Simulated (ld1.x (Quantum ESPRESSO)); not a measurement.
**Pseudopotential generation for At**

Astatine (At, Z = 85), core [Xe] 4f14 5d10, reference valence 6s2 6p4 (an ion of charge +1), valence charge 7. Level asked for: PAW potential, PW91, scalar-relativistic, made with ld1.x (Quantum ESPRESSO) 7.5.

The input:
```
 &input
   title='At', zed=85., rel=1, dft='PW91', iswitch=3,
   config='[Xe] 4f14 5d10 6s2 6p4 6d-2',
   nld=3, rlderiv=1.90, eminld=-4.0, emaxld=5.0, deld=0.02
 /
 &inputp
   pseudotype=3, lpaw=.true., tm=.true., lloc=-1, rcloc=1.10,
   nlcc=.true., new_core_ps=.true., rcore=0.80,
   which_augfun='BESSEL', rmatch_augfun=0.90,
   file_pseudopw='At.UPF', file_wfcaegen='ae.wfc', file_wfcncgen='nc.wfc', file_beta='beta', file_chi='chi', file_wfcusgen='us.wfc'
 /
5
6S  1  0   2.00   0.00  1.45  1.55  0.0
6S  1  0   0.00  -0.55  1.45  1.55  0.0
6P  2  1   4.00   0.00  1.65  1.75  0.0
6P  2  1   0.00   0.55  1.65  1.75  0.0
6D  3  2  -2.00   0.30  1.20  1.40  0.0
 &test
   configts(1)='6s2 6p4'
 /
```

Run as:
```bash
ld1.x < At.in > At.out
```

The program's output:
```
     Program LD1 v.7.5

     !!!!!!!!!!!!!!!!!!! WARNING !!!!!!!!!!!!!!!!!!!!!!!
     Message from routine ld1_readin:
     US requires at least two energies per channel 6D
     !!!!!!!!!!!!!!!!!!!!!!!!!!!!!!!!!!!!!!!!!!!!!!!!!!!
     --------------------------- All-electron run ----------------------------

     At
     scalar relativistic calculation

     atomic number is 85.00
     dft =PW91   lsd =0 sic =0 latt =0  beta=0.20 tr2=1.0E-14
     Exchange-correlation= PW91
                           (   1   4   2   2   0   0   0)
     mesh =1285 r(mesh) = 100.21809 a.u. xmin = -7.00 dx = 0.01250
     1 Ry =  13.60569312 eV, c = 137.03599908

     n l     nl                  e(Ry)          e(Ha)          e(eV)
     1 0     1S 1( 2.00)     -7053.0166     -3526.5083    -95961.1798
     2 0     2S 1( 2.00)     -1279.1756      -639.5878    -17404.0711
     2 1     2P 1( 6.00)     -1087.6635      -543.8318    -14798.4163
     3 0     3S 1( 2.00)      -312.6049      -156.3024     -4253.2059
     3 1     3P 1( 6.00)      -258.2949      -129.1474     -3514.2809
     4 0     4S 1( 2.00)       -74.1324       -37.0662     -1008.6233
     4 1     4P 1( 6.00)       -56.3530       -28.1765      -766.7223
     3 2     3D 1(10.00)      -205.5347      -102.7673     -2796.4420
     5 0     5S 1( 2.00)       -14.3783        -7.1892      -195.6270
     5 1     5P 1( 6.00)        -9.2524        -4.6262      -125.8854
     4 2     4D 1(10.00)       -36.5887       -18.2944      -497.8153
     4 3     4F 1(14.00)       -14.9668        -7.4834      -203.6337
     5 2     5D 1(10.00)        -3.5742        -1.7871       -48.6298
     6 0     6S 1( 2.00)        -2.0545        -1.0273       -27.9534
     6 1     6P 1( 4.00)        -1.0681        -0.5340       -14.5319

     final scf error:  6.0E-16 reached in  34 iterations

     Etot =  -45739.100367 Ry,  -22869.550184 Ha, -622312.163318 eV

     Ekin =   52291.993001 Ry,   26145.996501 Ha,  711468.809567 eV
     Encl = -114587.800154 Ry,  -57293.900077 Ha,-1559046.444533 eV
     Eh   =   17382.422731 Ry,    8691.211365 Ha,  236499.909406 eV
     Exc  =    -825.715945 Ry,    -412.857973 Ha,  -11234.437758 eV

     normalization and overlap integrals

     s(1S/1S) =  1.000000  <r> =   0.0153  <r2> =    0.0003  r(max) =   0.0093
     s(2S/2S) =  1.000000  <r> =   0.0643  <r2> =    0.0049  r(max) =   0.0541
     s(2P/2P) =  1.000000  <r> =   0.0588  <r2> =    0.0042  r(max) =   0.0454
     s(3S/3S) =  1.000000  <r> =   0.1659  <r2> =    0.0315  r(max) =   0.1526
     s(3P/3P) =  1.000000  <r> =   0.1685  <r2> =    0.0329  r(max) =   0.1545
     s(4S/4S) =  1.000000  <r> =   0.3632  <r2> =    0.1488  r(max) =   0.3438
     s(4P/4P) =  1.000000  <r> =   0.3884  <r2> =    0.1713  r(max) =   0.3614
     s(3D/3D) =  1.000000  <r> =   0.1528  <r2> =    0.0273  r(max) =   0.1249
     s(5S/5S) =  1.000000  <r> =   0.7883  <r2> =    0.6952  r(max) =   0.7370
     s(5P/5P) =  1.000000  <r> =   0.8948  <r2> =    0.9006  r(max) =   0.8145
     s(4D/4D) =  1.000000  <r> =   0.4064  <r2> =    0.1903  r(max) =   0.3706
     s(4F/4F) =  1.000000  <r> =   0.4177  <r2> =    0.2071  r(max) =   0.3270
     s(5D/5D) =  1.000000  <r> =   1.1208  <r2> =    1.4417  r(max) =   0.9703
     s(6S/6S) =  1.000000  <r> =   1.9195  <r2> =    4.1375  r(max) =   1.7029
     s(6P/6P) =  1.000000  <r> =   2.4745  <r2> =    6.9443  r(max) =   2.1326

     ------------------------ End of All-electron run ------------------------

     --------------------- Generating PAW atomic setup --------------------

      Generating local potential from pseudized AE potential:
      Matching radius rcloc =   1.1000

      Local pseudo, rcloc= 1.113 Estimated cut-off energy=    20.00 Ry

      Computing core charge for nlcc:

       r > 0.80 : true rho core
      Core charge pseudized with two Bessel functions
      Integrated core pseudo-charge :  29.11
      Wfc-us  6S rcutus= 1.541  Estimated cut-off energy=    17.59 Ry
      Wfc-us  6S rcutus= 1.541  Estimated cut-off energy=    19.28 Ry
      Wfc-us  6P rcutus= 1.746  Estimated cut-off energy=    23.01 Ry
      Wfc-us  6P rcutus= 1.746  Estimated cut-off energy=    24.82 Ry
      Wfc-us  6D rcutus= 1.394  Estimated cut-off energy=    89.40 Ry

     Required augmentation: BESSEL   radius:    0.900000
     Suggested rho cutoff for augmentation: 122.52 Ry

     Estimated PAW energy = -841.444606 Ryd

     The PAW screened D coefficients
     0.94592     1.02033     0.00000     0.00000     0.00000
     1.02033     1.09630     0.00000     0.00000     0.00000
     0.00000     0.00000     0.43396     0.62486     0.00000
     0.00000     0.00000     0.62486     0.88865     0.00000
     0.00000     0.00000     0.00000     0.00000     1.46613

     The PAW descreened D coefficients (US)
     2.27845     2.12375     0.00000     0.00000     0.00000
     2.12375     1.97626     0.00000     0.00000     0.00000
     0.00000     0.00000     1.67369     1.80806     0.00000
     0.00000     0.00000     1.80806     1.92486     0.00000
     0.00000     0.00000     0.00000     0.00000    -0.02874

     ------------------- End of pseudopotential generation -------------------

     --------------------------- All-electron run ----------------------------

     At
     scalar relativistic calculation

     atomic number is 85.00
     dft = SLA  PW   GGX  GGC   lsd =0 sic =0 latt =0  beta=0.20 tr2=1.0E-14
     Exchange-correlation=  SLA  PW   GGX  GGC
                           (   1   4   2   2   0   0   0)
     mesh =1285 r(mesh) = 100.21809 a.u. xmin = -7.00 dx = 0.01250
     1 Ry =  13.60569312 eV, c = 137.03599908

     n l     nl                  e(Ry)          e(Ha)          e(eV)
     1 0     1S 1( 2.00)     -7053.0166     -3526.5083    -95961.1798
     2 0     2S 1( 2.00)     -1279.1756      -639.5878    -17404.0711
     2 1     2P 1( 6.00)     -1087.6635      -543.8318    -14798.4163
     3 0     3S 1( 2.00)      -312.6049      -156.3024     -4253.2059
     3 1     3P 1( 6.00)      -258.2949      -129.1474     -3514.2809
     4 0     4S 1( 2.00)       -74.1324       -37.0662     -1008.6233
     4 1     4P 1( 6.00)       -56.3530       -28.1765      -766.7223
     3 2     3D 1(10.00)      -205.5347      -102.7673     -2796.4420
     5 0     5S 1( 2.00)       -14.3783        -7.1892      -195.6270
     5 1     5P 1( 6.00)        -9.2524        -4.6262      -125.8854
     4 2     4D 1(10.00)       -36.5887       -18.2944      -497.8153
     4 3     4F 1(14.00)       -14.9668        -7.4834      -203.6337
     5 2     5D 1(10.00)        -3.5742        -1.7871       -48.6298
     6 0     6S 1( 2.00)        -2.0545        -1.0273       -27.9534
     6 1     6P 1( 4.00)        -1.0681        -0.5340       -14.5319

     final scf error:  6.0E-16 reached in  34 iterations

     Etot =  -45739.100367 Ry,  -22869.550184 Ha, -622312.163318 eV

     Ekin =   52291.993001 Ry,   26145.996501 Ha,  711468.809567 eV
     Encl = -114587.800154 Ry,  -57293.900077 Ha,-1559046.444533 eV
     Eh   =   17382.422731 Ry,    8691.211365 Ha,  236499.909406 eV
     Exc  =    -825.715945 Ry,    -412.857973 Ha,  -11234.437758 eV

     normalization and overlap integrals

     s(1S/1S) =  1.000000  <r> =   0.0153  <r2> =    0.0003  r(max) =   0.0093
     s(2S/2S) =  1.000000  <r> =   0.0643  <r2> =    0.0049  r(max) =   0.0541
     s(2P/2P) =  1.000000  <r> =   0.0588  <r2> =    0.0042  r(max) =   0.0454
     s(3S/3S) =  1.000000  <r> =   0.1659  <r2> =    0.0315  r(max) =   0.1526
     s(3P/3P) =  1.000000  <r> =   0.1685  <r2> =    0.0329  r(max) =   0.1545
     s(4S/4S) =  1.000000  <r> =   0.3632  <r2> =    0.1488  r(max) =   0.3438
     s(4P/4P) =  1.000000  <r> =   0.3884  <r2> =    0.1713  r(max) =   0.3614
     s(3D/3D) =  1.000000  <r> =   0.1528  <r2> =    0.0273  r(max) =   0.1249
     s(5S/5S) =  1.000000  <r> =   0.7883  <r2> =    0.6952  r(max) =   0.7370
     s(5P/5P) =  1.000000  <r> =   0.8948  <r2> =    0.9006  r(max) =   0.8145
     s(4D/4D) =  1.000000  <r> =   0.4064  <r2> =    0.1903  r(max) =   0.3706
     s(4F/4F) =  1.000000  <r> =   0.4177  <r2> =    0.2071  r(max) =   0.3270
     s(5D/5D) =  1.000000  <r> =   1.1208  <r2> =    1.4417  r(max) =   0.9703
     s(6S/6S) =  1.000000  <r> =   1.9195  <r2> =    4.1375  r(max) =   1.7029
     s(6P/6P) =  1.000000  <r> =   2.4745  <r2> =    6.9443  r(max) =   2.1326

     ------------------------ End of All-electron run ------------------------

     Computing logarithmic derivative in   1.89386

       Warning: n=1, l=0 expected 0 nodes, found 1
       Setting wfc to zero for this iteration
       (This warning will only be printed once per wavefunction)

       Zero norm: self consistency problem; state:  1 (l=  0, j=0.0)

       Warning: n=2, l=1 expected 0 nodes, found 1
       Setting wfc to zero for this iteration
       (This warning will only be printed once per wavefunction)

       Zero norm: self consistency problem; state:  2 (l=  1, j=0.0)
       Zero norm: self consistency problem; state:  1 (l=  0, j=0.0)
       Zero norm: self consistency problem; state:  2 (l=  1, j=0.0)
       Zero norm: self consistency problem; state:  1 (l=  0, j=0.0)
       Zero norm: self consistency problem; state:  2 (l=  1, j=0.0)

 %%%%%%%%%%%%%%%%%%%%%%%%%%%%%%%%%%%%%%%%%%%%%%%%%%%%%%%%%%%%%%%%%%%%%%%%%%%%%%
     Error in routine run_pseudo (1):
     Errors in PS-KS equation
 %%%%%%%%%%%%%%%%%%%%%%%%%%%%%%%%%%%%%%%%%%%%%%%%%%%%%%%%%%%%%%%%%%%%%%%%%%%%%%

     stopping ...
```

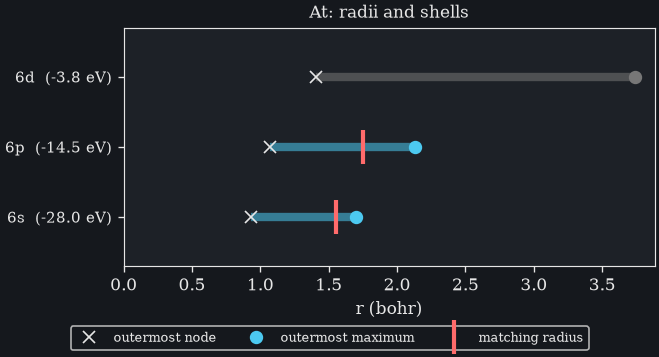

**Figure 1.** Outer shells of the all-electron reference atom: each bar runs from the outermost node (or the nucleus) to the outermost maximum of u(r); the tick is the radius chosen for the pseudo-wave. Shells without a tick have no pseudo-wave of their own. Levels, nodes and maxima are from ld1.x, scalar-relativistic.

- Radii against the shells: 6s: 1.55 bohr, between node and maximum; 6p: 1.75 bohr, between node and maximum.

Outcome:

| quantity | value |
| --- | --- |
| outcome | ended with an error |
| hardware | 1 CPU thread, shared host |
| wall time | 1.3 s |

Diagnosis:

The generator stopped with the message “run_pseudo: Errors in PS-KS equation”. In words: the pseudo-atom solver did not find the valence states with the expected number of nodes, which is the usual sign of a ghost state.
